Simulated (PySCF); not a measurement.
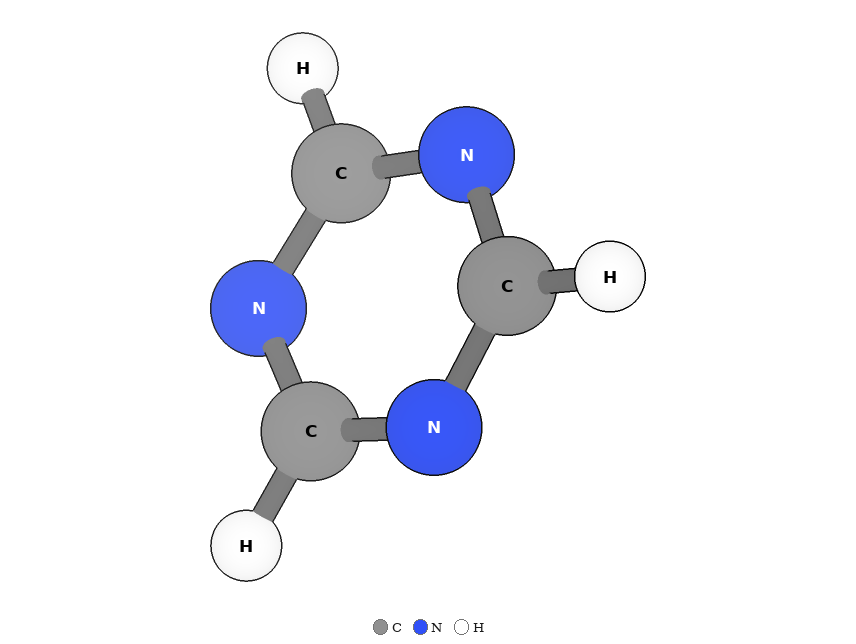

The picture shows a molecular structure as a ball-and-stick model.

The computed structure is the end point of a PBE0-D3(BJ)/def2-SVP optimisation. No frequency run is at hand to confirm it as a minimum.

Describe the molecule.

Formula C₃H₃N₃. SMILES: `c1ncncn1`. Independent rings (smallest set): 1 of 6 members, 1 of them aromatic. This geometry has D3h symmetry. All atoms lie on one plane. Coordination: 3 C trigonal planar; 3 N bent.

Timing: the PBE0-D3(BJ)/def2-SVP geometry optimisation behind this (9 atoms in its input) took 27 s (wall time) on one thread of Arm Neoverse V2, with a peak memory of 0.39 GiB. The host was shared with other jobs.
